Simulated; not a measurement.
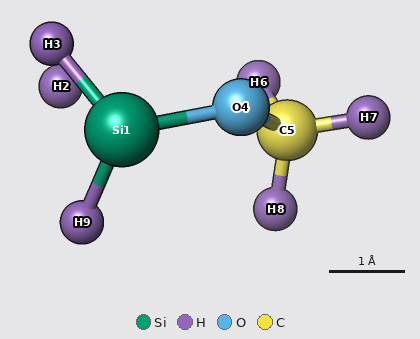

The structure as given in the input (ball-and-stick view, seen at a tilt; atoms are numbered from 1 in the order of the input). Bond lengths as drawn: C–H 1.11 Å, C–O 1.43 Å, H–Si 1.51 to 1.53 Å and O–Si 1.68 Å.

## CH₆OSi: molecular dynamics (part 1 of 4)

The run: molecular dynamics of CH₆OSi. Method and program: RKS BLYP/def2-SVP.

It belongs to a series of runs on one base structure; here: dynamics from the highest image of the converged band. Figures and captions count atoms from 1; the log counts them from 0 in places.

### Input file
```yaml
crystal:
  periodic: [false, false, false]
  atoms:
    - { symbol: Si, position_ang: [0.434917, 0.070717, -0.55308] }
    - { symbol: H, position_ang: [-0.145137, -0.281243, 1.054298] }
    - { symbol: H, position_ang: [0.992901, 0.169309, 0.869352] }
    - { symbol: O, position_ang: [-0.55288, 1.365729, -0.980388] }
    - { symbol: C, position_ang: [-1.967804, 1.433945, -0.805954] }
    - { symbol: H, position_ang: [-2.238629, 1.508551, 0.272198] }
    - { symbol: H, position_ang: [-2.344939, 2.337162, -1.328527] }
    - { symbol: H, position_ang: [-2.486849, 0.543446, -1.228369] }
    - { symbol: H, position_ang: [-0.25798, -1.260716, -0.697632] }
basis:
  gaussian: { orbitals: def2-SVP }
hamiltonian:
  xc: blyp
md:
  timestep: 0.5
  n_steps: 200
  ensemble: nve
  temperature: 100.0
  initial_velocities: maxwell_boltzmann
  seed: 9770
```

Command:
```bash
dft run input.yaml --threads 2 --pin off --max-ram 3072MiB --backend cpu --events-out ev --progress --plain --runs-dir out
```

### Output
```
Engine: dft, aarch64-unknown-linux-gnu
Functional definition: BLYP
  parameter beta = 0.0042
  parameter a = 0.04918
  parameter b = 0.132
  parameter c = 0.2533
  parameter d = 0.349
  exchange = b88_x(beta = beta)
  correlation = lyp_c(a = a, b = b, c = c, d = d)
845 factors; their error is unknown
mean field evaluation 1: about -11044.4840 eV, gradient 5.4e1 eV
mean field evaluation 2: about -11001.1386 eV, gradient 1.5e2 eV
mean field evaluation 4: about -11050.2549 eV, gradient 1.5e1 eV
mean field evaluation 8: about -11050.9662 eV, gradient 2.6e-1 eV
mean field evaluation 16: about -11050.9153 eV, gradient 2.3e-4 eV
mean field -11050.91529896 eV, -406.1136466575 hartree, gradient 8.5e-6 eV, S^2 0.000000; 0 other end points of the search recorded, 0 dependent functions left out
the calculation of the forces begins
reference -11050.91560670 eV, -406.1136579665 hartree; 17, 17 occupied and 59, 59 virtual orbitals, 845 factors
md step     0: t =     0.00 fs  T =   100.0 K  F+E_penalty+E_count = -11050.91529896 eV  E_kin = 0.090482 eV  conserved = -11050.82481696 eV  (29 SCF iters)
these checks for a lower state are left out or cut short: starts, cluster_reference, orbital_swaps, neighbouring_geometries, increment
845 factors; their error is unknown
mean field -11050.91214141 eV, -406.1135306197 hartree, gradient 1.3e-5 eV, S^2 0.000000; 0 other end points of the search recorded, 0 dependent functions left out
the calculation of the forces begins
reference -11050.91244946 eV, -406.1135419402 hartree; 17, 17 occupied and 59, 59 virtual orbitals, 845 factors
md step     1: t =     0.50 fs  T =    96.6 K  F+E_penalty+E_count = -11050.91214141 eV  E_kin = 0.087379 eV  conserved = -11050.82476198 eV  (32 SCF iters)
[... from here on the SCF iterations and repeated set-up lines of each step are left out, up to the last step ...]
md step     2: t =     1.00 fs  T =    87.2 K  F+E_penalty+E_count = -11050.90349739 eV  E_kin = 0.078875 eV  conserved = -11050.82462267 eV  (32 SCF iters)
md step     3: t =     1.50 fs  T =    74.2 K  F+E_penalty+E_count = -11050.89154062 eV  E_kin = 0.067103 eV  conserved = -11050.82443776 eV  (32 SCF iters)
md step     4: t =     2.00 fs  T =    60.7 K  F+E_penalty+E_count = -11050.87916363 eV  E_kin = 0.054904 eV  conserved = -11050.82425913 eV  (32 SCF iters)
md step     5: t =     2.50 fs  T =    49.8 K  F+E_penalty+E_count = -11050.86916039 eV  E_kin = 0.045023 eV  conserved = -11050.82413700 eV  (32 SCF iters)
md step     6: t =     3.00 fs  T =    43.5 K  F+E_penalty+E_count = -11050.86344720 eV  E_kin = 0.039346 eV  conserved = -11050.82410138 eV  (25 SCF iters)
md step     7: t =     3.50 fs  T =    42.5 K  F+E_penalty+E_count = -11050.86259115 eV  E_kin = 0.038439 eV  conserved = -11050.82415243 eV  (25 SCF iters)
md step     8: t =     4.00 fs  T =    45.9 K  F+E_penalty+E_count = -11050.86580126 eV  E_kin = 0.041539 eV  conserved = -11050.82426264 eV  (31 SCF iters)
md step     9: t =     4.50 fs  T =    51.9 K  F+E_penalty+E_count = -11050.87134924 eV  E_kin = 0.046959 eV  conserved = -11050.82439034 eV  (31 SCF iters)
md step    10: t =     5.00 fs  T =    58.3 K  F+E_penalty+E_count = -11050.87722097 eV  E_kin = 0.052726 eV  conserved = -11050.82449490 eV  (32 SCF iters)
md step    11: t =     5.50 fs  T =    63.2 K  F+E_penalty+E_count = -11050.88176040 eV  E_kin = 0.057213 eV  conserved = -11050.82454760 eV  (32 SCF iters)
md step    12: t =     6.00 fs  T =    65.9 K  F+E_penalty+E_count = -11050.88413409 eV  E_kin = 0.059598 eV  conserved = -11050.82453589 eV  (32 SCF iters)
md step    13: t =     6.50 fs  T =    66.4 K  F+E_penalty+E_count = -11050.88454004 eV  E_kin = 0.060077 eV  conserved = -11050.82446332 eV  (32 SCF iters)
md step    14: t =     7.00 fs  T =    66.1 K  F+E_penalty+E_count = -11050.88414635 eV  E_kin = 0.059797 eV  conserved = -11050.82434955 eV  (32 SCF iters)
md step    15: t =     7.50 fs  T =    66.9 K  F+E_penalty+E_count = -11050.88476897 eV  E_kin = 0.060541 eV  conserved = -11050.82422816 eV  (32 SCF iters)
md step    16: t =     8.00 fs  T =    71.0 K  F+E_penalty+E_count = -11050.88834021 eV  E_kin = 0.064203 eV  conserved = -11050.82413759 eV  (32 SCF iters)
md step    17: t =     8.50 fs  T =    79.8 K  F+E_penalty+E_count = -11050.89630652 eV  E_kin = 0.072200 eV  conserved = -11050.82410695 eV  (32 SCF iters)
md step    18: t =     9.00 fs  T =    94.0 K  F+E_penalty+E_count = -11050.90917371 eV  E_kin = 0.085029 eV  conserved = -11050.82414425 eV  (28 SCF iters)
md step    19: t =     9.50 fs  T =   112.9 K  F+E_penalty+E_count = -11050.92639998 eV  E_kin = 0.102172 eV  conserved = -11050.82422811 eV  (32 SCF iters)
md step    20: t =    10.00 fs  T =   135.3 K  F+E_penalty+E_count = -11050.94672138 eV  E_kin = 0.122404 eV  conserved = -11050.82431770 eV  (31 SCF iters)
md step    21: t =    10.50 fs  T =   159.6 K  F+E_penalty+E_count = -11050.96878405 eV  E_kin = 0.144416 eV  conserved = -11050.82436855 eV  (31 SCF iters)
md step    22: t =    11.00 fs  T =   185.1 K  F+E_penalty+E_count = -11050.99183670 eV  E_kin = 0.167487 eV  conserved = -11050.82434951 eV  (29 SCF iters)
md step    23: t =    11.50 fs  T =   212.2 K  F+E_penalty+E_count = -11051.01622590 eV  E_kin = 0.191974 eV  conserved = -11050.82425141 eV  (30 SCF iters)
md step    24: t =    12.00 fs  T =   242.5 K  F+E_penalty+E_count = -11051.04353911 eV  E_kin = 0.219447 eV  conserved = -11050.82409209 eV  (30 SCF iters)
md step    25: t =    12.50 fs  T =   279.0 K  F+E_penalty+E_count = -11051.07634282 eV  E_kin = 0.252434 eV  conserved = -11050.82390902 eV  (28 SCF iters)
md step    26: t =    13.00 fs  T =   324.8 K  F+E_penalty+E_count = -11051.11759342 eV  E_kin = 0.293842 eV  conserved = -11050.82375111 eV  (29 SCF iters)
md step    27: t =    13.50 fs  T =   382.6 K  F+E_penalty+E_count = -11051.16987936 eV  E_kin = 0.346217 eV  conserved = -11050.82366208 eV  (29 SCF iters)
md step    28: t =    14.00 fs  T =   454.3 K  F+E_penalty+E_count = -11051.23474443 eV  E_kin = 0.411079 eV  conserved = -11050.82366504 eV  (29 SCF iters)
md step    29: t =    14.50 fs  T =   540.0 K  F+E_penalty+E_count = -11051.31233561 eV  E_kin = 0.488582 eV  conserved = -11050.82375404 eV  (29 SCF iters)
md step    30: t =    15.00 fs  T =   638.4 K  F+E_penalty+E_count = -11051.40150137 eV  E_kin = 0.577603 eV  conserved = -11050.82389883 eV  (29 SCF iters)
md step    31: t =    15.50 fs  T =   747.3 K  F+E_penalty+E_count = -11051.50026763 eV  E_kin = 0.676207 eV  conserved = -11050.82406051 eV  (29 SCF iters)
md step    32: t =    16.00 fs  T =   864.5 K  F+E_penalty+E_count = -11051.60646130 eV  E_kin = 0.782254 eV  conserved = -11050.82420777 eV  (30 SCF iters)
md step    33: t =    16.50 fs  T =   987.9 K  F+E_penalty+E_count = -11051.71823234 eV  E_kin = 0.893905 eV  conserved = -11050.82432734 eV  (29 SCF iters)
md step    34: t =    17.00 fs  T =  1116.1 K  F+E_penalty+E_count = -11051.83431264 eV  E_kin = 1.009892 eV  conserved = -11050.82442102 eV  (28 SCF iters)
md step    35: t =    17.50 fs  T =  1248.3 K  F+E_penalty+E_count = -11051.95399629 eV  E_kin = 1.129489 eV  conserved = -11050.82450713 eV  (29 SCF iters)
md step    36: t =    18.00 fs  T =  1384.0 K  F+E_penalty+E_count = -11052.07687780 eV  E_kin = 1.252267 eV  conserved = -11050.82461045 eV  (30 SCF iters)
md step    37: t =    18.50 fs  T =  1522.6 K  F+E_penalty+E_count = -11052.20244332 eV  E_kin = 1.377683 eV  conserved = -11050.82476026 eV  (27 SCF iters)
md step    38: t =    19.00 fs  T =  1662.9 K  F+E_penalty+E_count = -11052.32957773 eV  E_kin = 1.504596 eV  conserved = -11050.82498213 eV  (30 SCF iters)
md step    39: t =    19.50 fs  T =  1802.4 K  F+E_penalty+E_count = -11052.45611596 eV  E_kin = 1.630830 eV  conserved = -11050.82528599 eV  (29 SCF iters)
md step    40: t =    20.00 fs  T =  1937.4 K  F+E_penalty+E_count = -11052.57862936 eV  E_kin = 1.752973 eV  conserved = -11050.82565674 eV  (29 SCF iters)
md step    41: t =    20.50 fs  T =  2062.9 K  F+E_penalty+E_count = -11052.69260251 eV  E_kin = 1.866551 eV  conserved = -11050.82605179 eV  (29 SCF iters)
md step    42: t =    21.00 fs  T =  2173.5 K  F+E_penalty+E_count = -11052.79304383 eV  E_kin = 1.966635 eV  conserved = -11050.82640872 eV  (29 SCF iters)
md step    43: t =    21.50 fs  T =  2264.3 K  F+E_penalty+E_count = -11052.87541503 eV  E_kin = 2.048749 eV  conserved = -11050.82666620 eV  (29 SCF iters)
md step    44: t =    22.00 fs  T =  2331.7 K  F+E_penalty+E_count = -11052.93657889 eV  E_kin = 2.109797 eV  conserved = -11050.82678165 eV  (29 SCF iters)
md step    45: t =    22.50 fs  T =  2374.7 K  F+E_penalty+E_count = -11052.97545872 eV  E_kin = 2.148713 eV  conserved = -11050.82674595 eV  (29 SCF iters)
md step    46: t =    23.00 fs  T =  2394.5 K  F+E_penalty+E_count = -11052.99318160 eV  E_kin = 2.166591 eV  conserved = -11050.82659053 eV  (29 SCF iters)
md step    47: t =    23.50 fs  T =  2394.1 K  F+E_penalty+E_count = -11052.99261404 eV  E_kin = 2.166237 eV  conserved = -11050.82637704 eV  (29 SCF iters)
md step    48: t =    24.00 fs  T =  2377.5 K  F+E_penalty+E_count = -11052.97741980 eV  E_kin = 2.151240 eV  conserved = -11050.82618006 eV  (29 SCF iters)
md step    49: t =    24.50 fs  T =  2348.4 K  F+E_penalty+E_count = -11052.95091650 eV  E_kin = 2.124853 eV  conserved = -11050.82606399 eV  (29 SCF iters)
md step    50: t =    25.00 fs  T =  2308.8 K  F+E_penalty+E_count = -11052.91509666 eV  E_kin = 2.089037 eV  conserved = -11050.82605916 eV  (29 SCF iters)
md step    51: t =    25.50 fs  T =  2259.0 K  F+E_penalty+E_count = -11052.87016223 eV  E_kin = 2.044008 eV  conserved = -11050.82615376 eV  (29 SCF iters)
md step    52: t =    26.00 fs  T =  2197.6 K  F+E_penalty+E_count = -11052.81470933 eV  E_kin = 1.988408 eV  conserved = -11050.82630165 eV  (29 SCF iters)
md step    53: t =    26.50 fs  T =  2122.0 K  F+E_penalty+E_count = -11052.74644530 eV  E_kin = 1.920003 eV  conserved = -11050.82644239 eV  (29 SCF iters)
md step    54: t =    27.00 fs  T =  2029.8 K  F+E_penalty+E_count = -11052.66313280 eV  E_kin = 1.836609 eV  conserved = -11050.82652373 eV  (29 SCF iters)
md step    55: t =    27.50 fs  T =  1919.6 K  F+E_penalty+E_count = -11052.56342773 eV  E_kin = 1.736915 eV  conserved = -11050.82651281 eV  (29 SCF iters)
md step    56: t =    28.00 fs  T =  1791.5 K  F+E_penalty+E_count = -11052.44742668 eV  E_kin = 1.621030 eV  conserved = -11050.82639717 eV  (27 SCF iters)
md step    57: t =    28.50 fs  T =  1647.5 K  F+E_penalty+E_count = -11052.31689119 eV  E_kin = 1.490711 eV  conserved = -11050.82618043 eV  (29 SCF iters)
md step    58: t =    29.00 fs  T =  1491.2 K  F+E_penalty+E_count = -11052.17519259 eV  E_kin = 1.349312 eV  conserved = -11050.82588031 eV  (29 SCF iters)
md step    59: t =    29.50 fs  T =  1327.9 K  F+E_penalty+E_count = -11052.02702692 eV  E_kin = 1.201500 eV  conserved = -11050.82552659 eV  (28 SCF iters)
md step    60: t =    30.00 fs  T =  1163.5 K  F+E_penalty+E_count = -11051.87793921 eV  E_kin = 1.052781 eV  conserved = -11050.82515829 eV  (29 SCF iters)
md step    61: t =    30.50 fs  T =  1004.5 K  F+E_penalty+E_count = -11051.73370382 eV  E_kin = 0.908887 eV  conserved = -11050.82481698 eV  (29 SCF iters)
md step    62: t =    31.00 fs  T =   856.7 K  F+E_penalty+E_count = -11051.59967509 eV  E_kin = 0.775139 eV  conserved = -11050.82453592 eV  (29 SCF iters)
md step    63: t =    31.50 fs  T =   725.0 K  F+E_penalty+E_count = -11051.48028702 eV  E_kin = 0.655960 eV  conserved = -11050.82432737 eV  (29 SCF iters)
md step    64: t =    32.00 fs  T =   613.1 K  F+E_penalty+E_count = -11051.37888645 eV  E_kin = 0.554710 eV  conserved = -11050.82417660 eV  (28 SCF iters)
md step    65: t =    32.50 fs  T =   523.8 K  F+E_penalty+E_count = -11051.29798108 eV  E_kin = 0.473934 eV  conserved = -11050.82404754 eV  (28 SCF iters)
md step    66: t =    33.00 fs  T =   459.7 K  F+E_penalty+E_count = -11051.23980213 eV  E_kin = 0.415905 eV  conserved = -11050.82389720 eV  (29 SCF iters)
md step    67: t =    33.50 fs  T =   423.5 K  F+E_penalty+E_count = -11051.20692770 eV  E_kin = 0.383226 eV  conserved = -11050.82370197 eV  (30 SCF iters)
md step    68: t =    34.00 fs  T =   419.0 K  F+E_penalty+E_count = -11051.20261554 eV  E_kin = 0.379143 eV  conserved = -11050.82347225 eV  (29 SCF iters)
md step    69: t =    34.50 fs  T =   450.2 K  F+E_penalty+E_count = -11051.23057828 eV  E_kin = 0.407314 eV  conserved = -11050.82326455 eV  (29 SCF iters)
md step    70: t =    35.00 fs  T =   520.4 K  F+E_penalty+E_count = -11051.29407809 eV  E_kin = 0.470909 eV  conserved = -11050.82316882 eV  (28 SCF iters)
md step    71: t =    35.50 fs  T =   631.3 K  F+E_penalty+E_count = -11051.39452076 eV  E_kin = 0.571240 eV  conserved = -11050.82328082 eV  (29 SCF iters)
md step    72: t =    36.00 fs  T =   780.7 K  F+E_penalty+E_count = -11051.53000826 eV  E_kin = 0.706350 eV  conserved = -11050.82365818 eV  (29 SCF iters)
md step    73: t =    36.50 fs  T =   961.7 K  F+E_penalty+E_count = -11051.69449136 eV  E_kin = 0.870205 eV  conserved = -11050.82428587 eV  (28 SCF iters)
md step    74: t =    37.00 fs  T =  1163.7 K  F+E_penalty+E_count = -11051.87802636 eV  E_kin = 1.052953 eV  conserved = -11050.82507355 eV  (29 SCF iters)
md step    75: t =    37.50 fs  T =  1373.0 K  F+E_penalty+E_count = -11052.06818163 eV  E_kin = 1.242297 eV  conserved = -11050.82588499 eV  (25 SCF iters)
md step    76: t =    38.00 fs  T =  1575.5 K  F+E_penalty+E_count = -11052.25211735 eV  E_kin = 1.425524 eV  conserved = -11050.82659372 eV  (29 SCF iters)
md step    77: t =    38.50 fs  T =  1758.9 K  F+E_penalty+E_count = -11052.41856121 eV  E_kin = 1.591443 eV  conserved = -11050.82711789 eV  (29 SCF iters)
md step    78: t =    39.00 fs  T =  1913.8 K  F+E_penalty+E_count = -11052.55911799 eV  E_kin = 1.731687 eV  conserved = -11050.82743058 eV  (28 SCF iters)
md step    79: t =    39.50 fs  T =  2034.9 K  F+E_penalty+E_count = -11052.66874866 eV  E_kin = 1.841205 eV  conserved = -11050.82754345 eV  (28 SCF iters)
md step    80: t =    40.00 fs  T =  2119.9 K  F+E_penalty+E_count = -11052.74560698 eV  E_kin = 1.918118 eV  conserved = -11050.82748885 eV  (29 SCF iters)
md step    81: t =    40.50 fs  T =  2169.7 K  F+E_penalty+E_count = -11052.79052239 eV  E_kin = 1.963214 eV  conserved = -11050.82730838 eV  (29 SCF iters)
md step    82: t =    41.00 fs  T =  2187.5 K  F+E_penalty+E_count = -11052.80632201 eV  E_kin = 1.979274 eV  conserved = -11050.82704787 eV  (28 SCF iters)
md step    83: t =    41.50 fs  T =  2177.6 K  F+E_penalty+E_count = -11052.79708587 eV  E_kin = 1.970333 eV  conserved = -11050.82675323 eV  (29 SCF iters)
md step    84: t =    42.00 fs  T =  2145.1 K  F+E_penalty+E_count = -11052.76739407 eV  E_kin = 1.940924 eV  conserved = -11050.82646990 eV  (28 SCF iters)
md step    85: t =    42.50 fs  T =  2094.8 K  F+E_penalty+E_count = -11052.72162081 eV  E_kin = 1.895390 eV  conserved = -11050.82623086 eV  (28 SCF iters)
md step    86: t =    43.00 fs  T =  2030.7 K  F+E_penalty+E_count = -11052.66343668 eV  E_kin = 1.837390 eV  conserved = -11050.82604625 eV  (29 SCF iters)
md step    87: t =    43.50 fs  T =  1955.9 K  F+E_penalty+E_count = -11052.59566842 eV  E_kin = 1.769769 eV  conserved = -11050.82589950 eV  (29 SCF iters)
md step    88: t =    44.00 fs  T =  1873.1 K  F+E_penalty+E_count = -11052.52055623 eV  E_kin = 1.694800 eV  conserved = -11050.82575661 eV  (28 SCF iters)
md step    89: t =    44.50 fs  T =  1784.5 K  F+E_penalty+E_count = -11052.44027647 eV  E_kin = 1.614692 eV  conserved = -11050.82558428 eV  (29 SCF iters)
md step    90: t =    45.00 fs  T =  1693.3 K  F+E_penalty+E_count = -11052.35745852 eV  E_kin = 1.532092 eV  conserved = -11050.82536684 eV  (29 SCF iters)
md step    91: t =    45.50 fs  T =  1602.9 K  F+E_penalty+E_count = -11052.27541314 eV  E_kin = 1.450295 eV  conserved = -11050.82511788 eV  (29 SCF iters)
md step    92: t =    46.00 fs  T =  1517.5 K  F+E_penalty+E_count = -11052.19790582 eV  E_kin = 1.373027 eV  conserved = -11050.82487869 eV  (29 SCF iters)
md step    93: t =    46.50 fs  T =  1441.0 K  F+E_penalty+E_count = -11052.12851757 eV  E_kin = 1.303817 eV  conserved = -11050.82470049 eV  (29 SCF iters)
md step    94: t =    47.00 fs  T =  1376.2 K  F+E_penalty+E_count = -11052.06985104 eV  E_kin = 1.245229 eV  conserved = -11050.82462171 eV  (29 SCF iters)
md step    95: t =    47.50 fs  T =  1324.3 K  F+E_penalty+E_count = -11052.02292779 eV  E_kin = 1.198274 eV  conserved = -11050.82465340 eV  (29 SCF iters)
md step    96: t =    48.00 fs  T =  1284.5 K  F+E_penalty+E_count = -11051.98701476 eV  E_kin = 1.162238 eV  conserved = -11050.82477720 eV  (29 SCF iters)
md step    97: t =    48.50 fs  T =  1254.3 K  F+E_penalty+E_count = -11051.95989370 eV  E_kin = 1.134932 eV  conserved = -11050.82496123 eV  (29 SCF iters)
md step    98: t =    49.00 fs  T =  1230.3 K  F+E_penalty+E_count = -11051.93836730 eV  E_kin = 1.113192 eV  conserved = -11050.82517545 eV  (29 SCF iters)
md step    99: t =    49.50 fs  T =  1208.4 K  F+E_penalty+E_count = -11051.91876819 eV  E_kin = 1.093369 eV  conserved = -11050.82539882 eV  (29 SCF iters)
md step   100: t =    50.00 fs  T =  1184.5 K  F+E_penalty+E_count = -11051.89736230 eV  E_kin = 1.071748 eV  conserved = -11050.82561386 eV  (29 SCF iters)
md step   101: t =    50.50 fs  T =  1154.8 K  F+E_penalty+E_count = -11051.87071702 eV  E_kin = 1.044926 eV  conserved = -11050.82579144 eV  (28 SCF iters)
md step   102: t =    51.00 fs  T =  1116.6 K  F+E_penalty+E_count = -11051.83621768 eV  E_kin = 1.010335 eV  conserved = -11050.82588291 eV  (29 SCF iters)
md step   103: t =    51.50 fs  T =  1068.8 K  F+E_penalty+E_count = -11051.79286081 eV  E_kin = 0.967041 eV  conserved = -11050.82581974 eV  (29 SCF iters)
md step   104: t =    52.00 fs  T =  1013.2 K  F+E_penalty+E_count = -11051.74228612 eV  E_kin = 0.916753 eV  conserved = -11050.82553270 eV  (28 SCF iters)
md step   105: t =    52.50 fs  T =   955.7 K  F+E_penalty+E_count = -11051.68971912 eV  E_kin = 0.864720 eV  conserved = -11050.82499900 eV  (29 SCF iters)
md step   106: t =    53.00 fs  T =   906.1 K  F+E_penalty+E_count = -11051.64416532 eV  E_kin = 0.819877 eV  conserved = -11050.82428870 eV  (28 SCF iters)
md step   107: t =    53.50 fs  T =   877.0 K  F+E_penalty+E_count = -11051.61715110 eV  E_kin = 0.793559 eV  conserved = -11050.82359199 eV  (28 SCF iters)
```

Run time: the BLYP/def2-SVP dynamics run behind this (9 atoms in its input) took 3.3 min of wall time on 2 threads of Arm Neoverse V1, with a peak memory of 0.13 GiB. The host was shared, and the program was a development build.
